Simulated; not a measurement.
# Simulated STM of Pd(111)-(√3×√3)R30°-Ag surface alloy, part 2 of 3

Wanted: filled- and empty-state images of Pd(111)-(√3×√3)R30°-Ag surface alloy.

Plane-wave DFT, PBE, built-in PAW (the session's first sound run).

So far, work function, upper face (eV): step 2 (relaxation) 5.05.

## (3) Band densities for the images

This step: plane-wave DFT, PBE, built-in PAW; Tersoff-Hamann images.

In the Tersoff-Hamann model the current follows the density of the states between the Fermi level and the bias, at the tip's place. That density is a faint tail, so the mesh is dense, empty bands are added and converged tightly, and narrow windows give the spectrum.

File input.yaml:

```yaml
crystal:
  lattice:
    - [4.7642575497, 0.0, 0.0]
    - [2.3821287749, 4.1259680682, 0.0]
    - [0.0, 0.0, 24.1336776414]
  atoms:
    - { symbol: Pd, position: [0.0, 0.0, 0.3522049199] }
    - { symbol: Pd, position: [0.3333333333, 0.3333333333, 0.3522049199] }
    - { symbol: Pd, position: [0.6666666667, 0.6666666667, 0.3522049199] }
    - { symbol: Pd, position: [1.7e-09, 0.6666666667, 0.4452654381] }
    - { symbol: Pd, position: [0.3333333317, 1.7e-09, 0.4452654381] }
    - { symbol: Pd, position: [0.6666666667, 0.3333333317, 0.4452654381] }
    - { symbol: Pd, position: [-0.0022043677, 0.335537701, 0.5407395825] }
    - { symbol: Pd, position: [0.335537701, 0.6666666667, 0.5407395825] }
    - { symbol: Pd, position: [0.6666666667, -0.0022043677, 0.5407395825] }
    - { symbol: Pd, position: [0.0, 0.0, 0.6351320348] }
    - { symbol: Pd, position: [0.3333333333, 0.3333333333, 0.6351320348] }
    - { symbol: Ag, position: [0.6666666667, 0.6666666667, 0.6439296978] }
kpoints:
  mp_grid: { grid: [18, 18, 1] }
hamiltonian:
  xc: pbe
scf:
  occupations: { method: fermi_dirac, width: 0.05 }
  convergence: { dr2_threshold: 1.0e-09 }
  n_extra_bands: 25
efield:
  axis: 3
  dipole_correction: true
  ramp_position: 0.97
  ramp_width: 0.06
output:
  band_densities:
    - { e_range: [-0.3, 0] }
    - { e_range: [-1.0, 0] }
    - { e_range: [-2.0, 0] }
    - { e_range: [0, 0.3] }
    - { e_range: [0, 1.0] }
    - { e_range: [0, 2.0] }
    - { e_range: [-2.0, -1.8] }
    - { e_range: [-1.8, -1.6] }
    - { e_range: [-1.6, -1.4] }
    - { e_range: [-1.4, -1.2] }
    - { e_range: [-1.2, -1.0] }
    - { e_range: [-1.0, -0.8] }
    - { e_range: [-0.8, -0.6] }
    - { e_range: [-0.6, -0.4] }
    - { e_range: [-0.4, -0.2] }
    - { e_range: [-0.2, 0.0] }
    - { e_range: [0.0, 0.2] }
    - { e_range: [0.2, 0.4] }
    - { e_range: [0.4, 0.6] }
    - { e_range: [0.6, 0.8] }
    - { e_range: [0.8, 1.0] }
    - { e_range: [1.0, 1.2] }
    - { e_range: [1.2, 1.4] }
    - { e_range: [1.4, 1.6] }
    - { e_range: [1.6, 1.8] }
    - { e_range: [1.8, 2.0] }
  band_residual_tolerance: 0.0001
  dos: { projected: true, e_range: [-5, 4] }
  write_potential: true
  write_density: true
  volumetric_format: npy
```

Started as:

```
$ dft run input.yaml --threads 4 --pin off --max-ram 6144MiB --backend cpu --events-out ev --progress --plain --runs-dir out
```

Numbers of over 12 decimals in the logs are rounded to 6 here.

Log:

```text
[...]
Crystal: 12 atoms, lattice volume = 474.400 Å³
Basis set: ecut = 420 eV, 9171 PW (Γ)
Bands: 134, of which v1, the nominal top of the filled ones, is band 109 counted from 1 (108 counted from 0)
Symmetry: 6 space group operations
[...]
k-points: 37 of 324 (time reversal used)
[...]
SCF iter   1: F=—  HF=-84289.006594 eV  |F-HF|=—  |Δ(HF+E_count)|=         —  Δρ=1.09e-2  dr2=3.11e0  ethr=1.77e-3  p=0.013 e·Å  D=5.00e-3 V/Å  ΔV_dip=-0.12 eV  dr2_dipole=1.62e-1  V_vac-E_F(+/−)=4.86/4.98 eV  ⟨swp⟩=8.1  Hψ=22075  notcnv=0  defer=173
[...]
SCF iter  14: F=-84288.929066 eV  HF=-84288.929066 eV  |F-HF|=3.35e-10  |Δ(HF+E_count)|=   1.56e-9  Δρ=1.58e-7  dr2=2.80e-10  ethr=1.00e-12  p=0.020 e·Å  D=7.68e-3 V/Å  ΔV_dip=-0.19 eV  dr2_dipole=3.75e-11  V_vac-E_F(+/−)=5.08/5.26 eV  ⟨swp⟩=18.2  Hψ=22302  notcnv=0
SCF 1 converged in 14 iterations: F = -84288.929066 eV  dr2 = 2.80e-10
[...]
WARN: The output density's exchange-correlation potential varies sharply where the density is thin. Do not read a vacuum level from v_tot or v_xc, or from such a field of the output density. On a cell that repeats whose density bears no net charge and no dipole along the vacuum's axis use v_es (v_loc + v_h of the components); under efield.dipole_correction with no amplitude use v_es + v_field, which holds any externa [...]
SCF converged after 14 iterations
Free energy (F): -84288.929066 eV
[...]
Internal energy: -84288.719269 eV  (E = F + TS)
E sigma→0 (E₀):  -84288.824167 eV
Entropy (-TS):   -0.209797 eV (-17.483 meV/atom)
Fermi energy:    4.151651 eV
Dipole field:    D = 0.007685 V/Å  (p = 0.020147 e·Å, saw-weighted, corrected)
Work function:   Φ+ = 5.0757 eV   Φ− = 5.2611 eV
[...]
--- Band table (eV; the first three rows and the last of 37) ---
  k-point 0: bands = [... 105 lower, 3.9177, 3.9313, 3.9429, 3.9429, 4.0670, 4.0670, 4.4262, 5.4430, ... 21 higher]
  k-point 1: bands = [... 105 lower, 3.9062, 3.9348, 3.9644, 3.9959, 4.0211, 4.0769, 4.5508, 5.5843, ... 21 higher]
  k-point 2: bands = [... 105 lower, 3.9124, 3.9421, 3.9602, 4.0334, 4.0759, 4.1414, 4.8241, 5.9256, ... 21 higher]
  k-point 36: bands = [... 105 lower, 3.7694, 3.8119, 3.8870, 3.9321, 3.9927, 3.9927, 4.0863, 4.0863, ... 21 higher]
--- Band densities, each state counted as filled ---
  window                                       electrons  max residual (eV)  cut levels
  e_range: [-0.3, 0]                           10.265432             4.6e-6           0
  e_range: [-1, 0]                             27.413580             4.6e-6           0
  e_range: [-2, 0]                             50.771605             4.6e-6           0
  e_range: [0, 0.3]                             4.240741             2.4e-5           0
  e_range: [0, 1]                               6.481481             5.0e-5           0
  e_range: [0, 2]                               9.839506             5.0e-5           0
  e_range: [-2, -1.8]                           4.388889             2.5e-6           0
  e_range: [-1.8, -1.6]                         5.209877             2.3e-6           0
  e_range: [-1.6, -1.4]                         4.888889             2.4e-6           0
  e_range: [-1.4, -1.2]                         4.061728             2.2e-6           0
  e_range: [-1.2, -1]                           4.808642             2.0e-6           0
  e_range: [-1, -0.8]                           5.358025             2.0e-6           0
  e_range: [-0.8, -0.6]                         4.876543             2.1e-6           0
  e_range: [-0.6, -0.4]                         4.481481             2.1e-6           0
  e_range: [-0.4, -0.2]                         6.043210             2.1e-6           0
  e_range: [-0.2, 0]                            6.654321             4.6e-6           0
  e_range: [0, 0.2]                             3.753086             1.8e-5           0
  e_range: [0.2, 0.4]                           0.950617             2.4e-5           0
  e_range: [0.4, 0.6]                           0.481481             2.1e-5           0
  e_range: [0.6, 0.8]                           0.703704             5.0e-5           0
  e_range: [0.8, 1]                             0.592593             4.4e-5           0
  e_range: [1, 1.2]                             0.666667             4.8e-5           0
  e_range: [1.2, 1.4]                           0.672840             4.1e-5           0
  e_range: [1.4, 1.6]                           0.716049             4.1e-5           0
  e_range: [1.6, 1.8]                           0.691358             4.2e-5           0
  e_range: [1.8, 2]                             0.611111             3.8e-5           0
```

Run time: 93 s. Hardware: 4 threads of Arm Neoverse V2, shared host; peak memory 3 GiB.

Numbers from this step:

| Item | Value |
| --- | --- |
| energy at zero smearing | -84288.8242 eV |
| work function, upper face | 5.076 eV |
| work function, lower face | 5.261 eV |
| dipole along the normal | 0.02015 e·Å |
| decay constant at -0.3 V | 1.207 Å⁻¹ |
| decay constant at -1 V | 1.258 Å⁻¹ |
| decay constant at -2 V | 1.296 Å⁻¹ |
| decay constant at +0.3 V | 1.162 Å⁻¹ |
| decay constant at +1 V | 1.104 Å⁻¹ |
| decay constant at +2 V | 1.029 Å⁻¹ |
| step between the vacuum levels | -0.1855 eV |

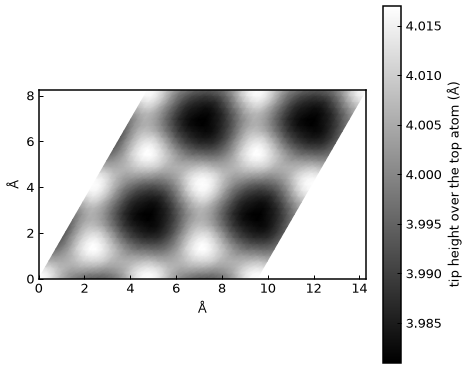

Tip height over the top atom over a1 and a2. Constant current at the density 5.497e-06 e/Å^3, sample bias +0.3 V. The cell is repeated, with its origin at the lower left corner.

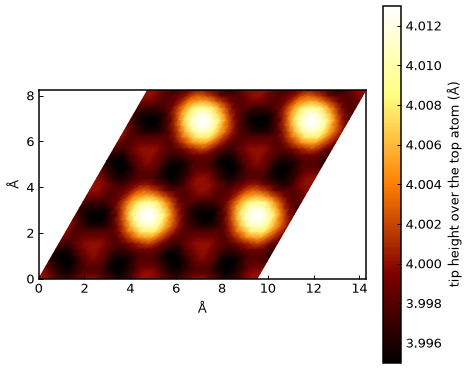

Tip height over the top atom over a1 and a2. Constant current at the density 3.451e-05 e/Å^3, sample bias +1 V. The cell is repeated, with its origin at the lower left corner.

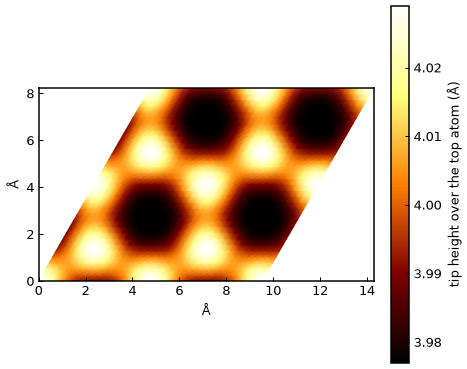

Tip height over the top atom over a1 and a2. Constant current at the density 1.817e-05 e/Å^3, sample bias -1 V. The cell is repeated, with its origin at the lower left corner.

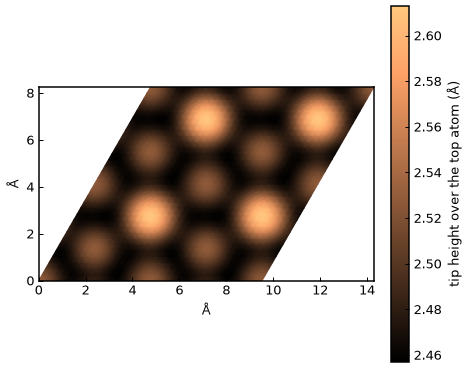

Tip height over the top atom over a1 and a2. Constant current at the density 1.239e-03 e/Å^3, sample bias -2 V. The cell is repeated, with its origin at the lower left corner.

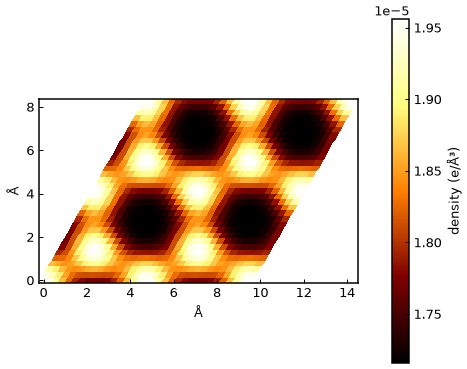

Density over a1 and a2. Constant height 4 Å over the top atom, sample bias -1 V. The cell is repeated, with its origin at the lower left corner.

Table of local density of states 4 A over the top atom by energy, zero at the Fermi level; values in e/(Å³ eV):

| energy (eV) | mean over the cell | over Ag (atom 12) | over Pd (atom 10) |
| --- | --- | --- | --- |
| -1.90 | 6.0e-6 | 9.9e-6 | 4.1e-6 |
| -1.70 | 6.8e-6 | 1.0e-5 | 5.1e-6 |
| -1.50 | 8.3e-6 | 1.1e-5 | 7.1e-6 |
| -1.30 | 9.4e-6 | 1.5e-5 | 6.8e-6 |
| -1.10 | 9.8e-6 | 1.7e-5 | 6.6e-6 |
| -0.90 | 1.7e-5 | 1.9e-5 | 1.7e-5 |
| -0.70 | 1.9e-5 | 1.8e-5 | 2.1e-5 |
| -0.50 | 1.3e-5 | 1.3e-5 | 1.4e-5 |
| -0.30 | 2.0e-5 | 1.6e-5 | 2.3e-5 |
| -0.10 | 2.1e-5 | 1.9e-5 | 2.3e-5 |
| 0.10 | 1.9e-5 | 1.8e-5 | 2.0e-5 |
| 0.30 | 4.0e-5 | 4.1e-5 | 4.0e-5 |
| 0.50 | 3.0e-5 | 3.2e-5 | 3.0e-5 |
| 0.70 | 3.2e-5 | 3.6e-5 | 3.0e-5 |
| 0.90 | 5.1e-5 | 5.1e-5 | 5.2e-5 |
| 1.10 | 5.3e-5 | 5.6e-5 | 5.2e-5 |
| 1.30 | 7.1e-5 | 7.9e-5 | 6.8e-5 |
| 1.50 | 1.1e-4 | 1.1e-4 | 1.1e-4 |
| 1.70 | 7.1e-5 | 7.4e-5 | 7.0e-5 |
| 1.90 | 1.1e-4 | 1.2e-4 | 1.1e-4 |

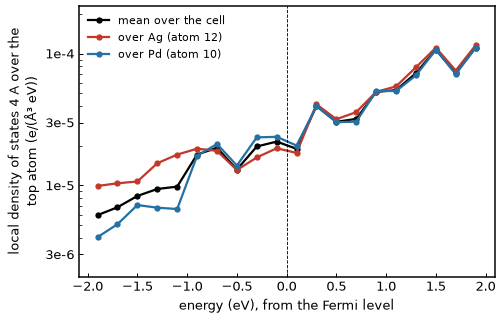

Local density of states 4 A over the top atom against energy.

States from -0.3 to 0 eV. Table of planar mean of the window's density by height over the top atom:

| height over the top atom (Å) | planar mean of the window's density (e/Å³) |
| --- | --- |
| 1.50 | 0.00248 |
| 1.75 | 0.00136 |
| 2.00 | 7.5e-4 |
| 2.25 | 4.1e-4 |
| 2.50 | 2.3e-4 |
| 2.75 | 1.3e-4 |
| 3.00 | 7.0e-5 |
| 3.25 | 3.9e-5 |
| 3.50 | 2.1e-5 |
| 3.75 | 1.2e-5 |
| 4.00 | 6.4e-6 |
| 4.25 | 3.5e-6 |
| 4.50 | 1.9e-6 |
| 4.75 | 1.0e-6 |
| 5.00 | 5.6e-7 |
| 5.25 | 3.0e-7 |
| 5.50 | 1.7e-7 |
| 5.75 | 9.0e-8 |
| 6.00 | 4.9e-8 |
| 6.25 | 2.7e-8 |
| 6.50 | 1.5e-8 |
| 6.75 | 8.0e-9 |
| 7.00 | 4.4e-9 |

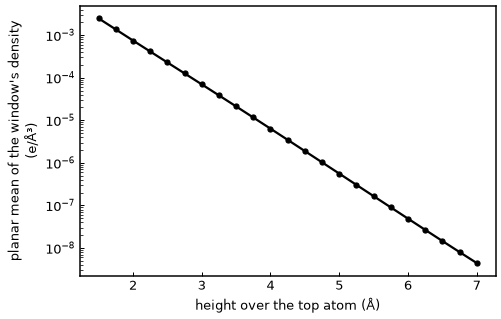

Planar mean of the window's density, plotted against height over the top atom.

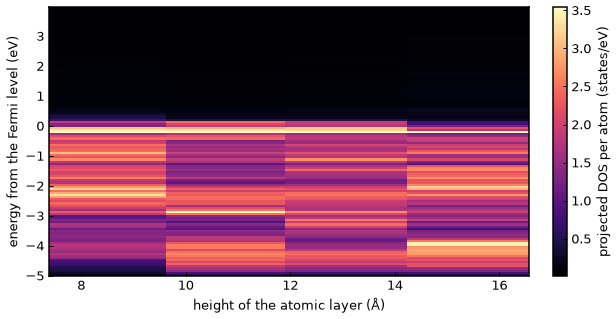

Projected DOS per atom over height of the atomic layer and energy from the Fermi level. Layers: Pd3 Pd3 Pd3 AgPd2 from below.

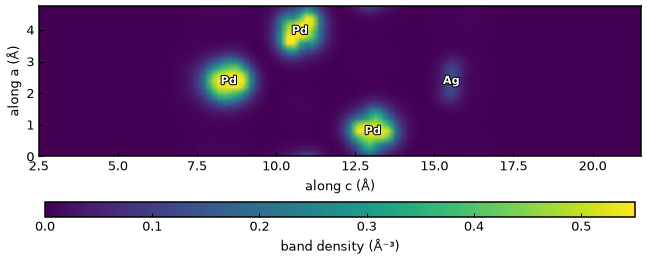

Band density in the ca plane at fractional y = 0.667, with atoms of Pd and Ag within 0.2 Å of it. The map starts off the cell's origin, so that atoms lie inside it. The far vacuum is left out of the map.

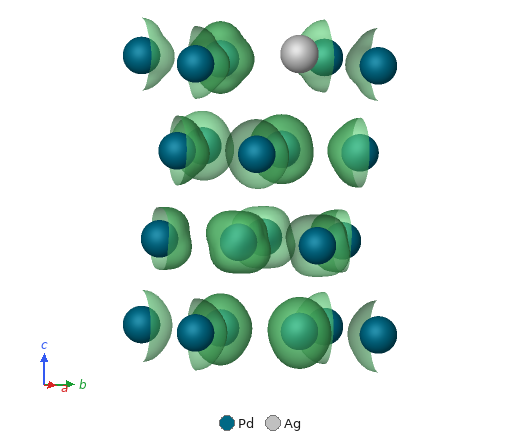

Surface of band density = 0.11 Å⁻³, which holds about 70 % of the integral of its size.

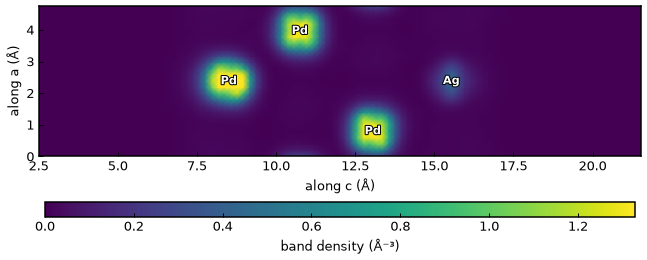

Band density in the ca plane at fractional y = 0.667, with atoms of Pd and Ag within 0.2 Å of it. The map starts off the cell's origin, so that atoms lie inside it. The far vacuum is left out of the map.

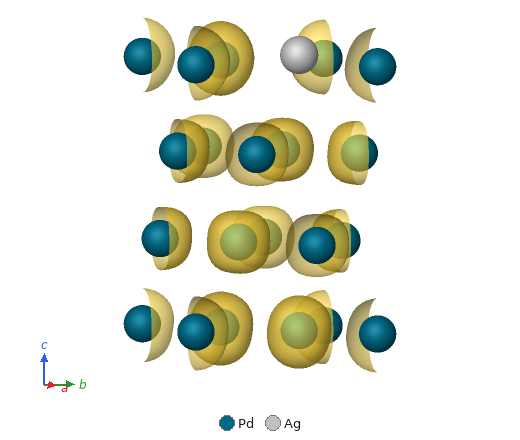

Surface of band density = 0.25 Å⁻³, which holds about 70 % of the integral of its size.

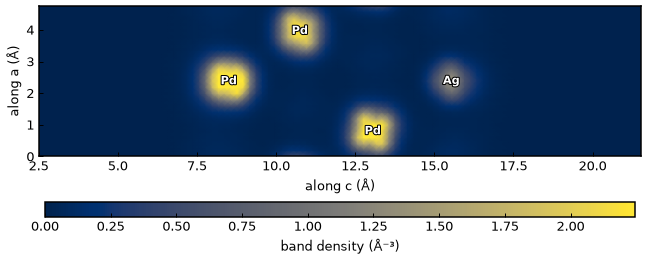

Band density in the ca plane at fractional y = 0.667, with atoms of Pd and Ag within 0.2 Å of it. The map starts off the cell's origin, so that atoms lie inside it. The far vacuum is left out of the map.

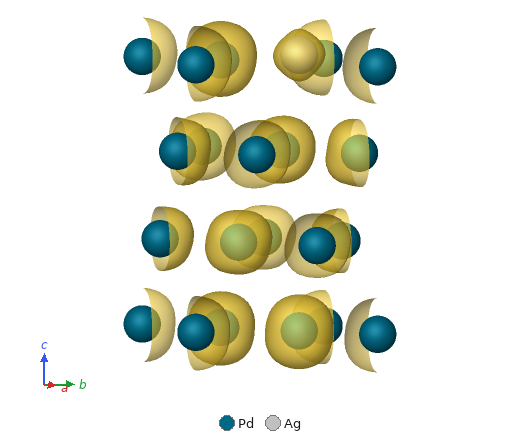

Surface of band density = 0.37 Å⁻³, which holds about 70 % of the integral of its size.

By hand: a state at energy E under a flat barrier decays with κ = 0.512 √(barrier in eV) Å⁻¹. For the window at +0.3 V the mean barrier is 5.08 − (+0.15) = 4.93 eV, so κ = 1.14 Å⁻¹ for states at the zone centre; the fit gives 1.16 Å⁻¹. It is larger, as for states with momentum along the surface, which decay faster.

Over the biases and setpoints the corrugation runs from 0.019 to 0.32 Å.

## (4) A changed input

A run with a changed input: it repeats the earlier run that gave the images with kpoints.mp_grid.grid from [18, 18, 1] to [4, 4, 1]; its output block differs too.

input.yaml, the sections that differ from step 3:

```yaml
kpoints:
  mp_grid: { grid: [4, 4, 1] }
output:
  band_densities: [{ e_range: [-1.0, 0] }, { e_range: [0, 1.0] }]
  write_potential: true
  write_density: true
  volumetric_format: npy
# crystal, hamiltonian, scf, efield: as in step 3
```

Log:

```text
[...]
Crystal: 12 atoms, lattice volume = 474.400 Å³
Basis set: ecut = 420 eV, 9171 PW (Γ)
Bands: 134, of which v1, the nominal top of the filled ones, is band 109 counted from 1 (108 counted from 0)
Symmetry: 6 space group operations
[...]
k-points: 4 of 16 (time reversal used)
[...]
SCF iter   1: F=—  HF=-84289.083197 eV  |F-HF|=—  |Δ(HF+E_count)|=         —  Δρ=1.11e-2  dr2=3.12e0  ethr=1.77e-3  p=0.013 e·Å  D=5.00e-3 V/Å  ΔV_dip=-0.12 eV  dr2_dipole=1.43e-1  V_vac-E_F(+/−)=4.87/4.99 eV  ⟨swp⟩=8.0  Hψ=2368  notcnv=0  defer=29
[...]
SCF iter  15: F=-84288.989945 eV  HF=-84288.989945 eV  |F-HF|=1.60e-10  |Δ(HF+E_count)|=   2.31e-9  Δρ=1.22e-7  dr2=1.25e-10  ethr=1.00e-12  p=0.023 e·Å  D=8.68e-3 V/Å  ΔV_dip=-0.21 eV  dr2_dipole=2.70e-13  V_vac-E_F(+/−)=5.04/5.25 eV  ⟨swp⟩=14.0  Hψ=2182  notcnv=0
SCF 1 converged in 15 iterations: F = -84288.989945 eV  dr2 = 1.25e-10
[...]
SCF converged after 15 iterations
Free energy (F): -84288.989945 eV
[...]
Internal energy: -84288.762639 eV  (E = F + TS)
E sigma→0 (E₀):  -84288.876292 eV
Entropy (-TS):   -0.227306 eV (-18.942 meV/atom)
Fermi energy:    4.167229 eV
Dipole field:    D = 0.008683 V/Å  (p = 0.022765 e·Å, saw-weighted, corrected)
Work function:   Φ+ = 5.0377 eV   Φ− = 5.2473 eV
[...]
--- Band table (eV) ---
  k-point 0: bands = [... 105 lower, 3.9337, 3.9489, 3.9578, 3.9578, 4.0835, 4.0835, 4.4341, 5.4562, ... 21 higher]
  k-point 1: bands = [... 105 lower, 3.9621, 4.0185, 4.1222, 4.2017, 4.2244, 4.3375, 5.7129, 6.6488, ... 21 higher]
  k-point 2: bands = [... 105 lower, 4.0460, 4.0801, 4.0982, 4.1608, 4.2286, 4.3553, 4.5488, 5.4564, ... 21 higher]
  k-point 3: bands = [... 105 lower, 3.9735, 3.9961, 4.1042, 4.1646, 4.2132, 4.8863, 4.8961, 4.9155, ... 21 higher]
--- Band densities, each state counted as filled ---
  window                                       electrons  max residual (eV)  cut levels
  e_range: [-1, 0]                             27.125000             3.0e-6           0
  e_range: [0, 1]                               6.500000             3.0e-5           0
```

The job ended after 10 s (4 threads; peak memory 1.2 GiB; 31 s of CPU time).

| quantity | this run | earlier run | difference |
| --- | --- | --- | --- |
| work function, upper face (eV) | 5.038 | 5.076 | -0.038 |
| work function, lower face (eV) | 5.247 | 5.261 | -0.014 |
| dipole along the normal (e·Å) | 0.02276 | 0.02015 | 0.0026 |
| decay constant at -1 V (Å⁻¹) | 1.309 | 1.258 | 0.050 |
| corrugation at -1 V, setpoint from 2.5 Å (Å) | 0.2098 | 0.1797 | 0.030 |
| decay constant at +1 V (Å⁻¹) | 1.130 | 1.104 | 0.025 |
| corrugation at +1 V, setpoint from 2.5 Å (Å) | 0.09490 | 0.08740 | 0.0075 |

What moves beyond 0.01 in its unit (for the dipole 0.5 % and 5e-5 e·Å, for corrugations under 0.1 Å a tenth of their size): dipole along the normal (+0.00262 e·Å), decay constant at -1 V (+0.0502 Å⁻¹), work function, upper face (-0.0379 eV), corrugation at -1 V, setpoint from 2.5 Å (+0.0301 Å) and decay constant at +1 V (+0.0253 Å⁻¹), among others.

The change shows in the results, which are not taken further.

(Part 2 of 3 ends here.)

[Logs are printed without paths, hosts, clocks, repeated set-up lines and the standing remarks that a program may print on its own settings, such as how far it seeks lower states.]

[Hosts, paths, dates, database ids (printed as entryN), source tags and the programs' standing remarks are cut or masked in the printed files.]
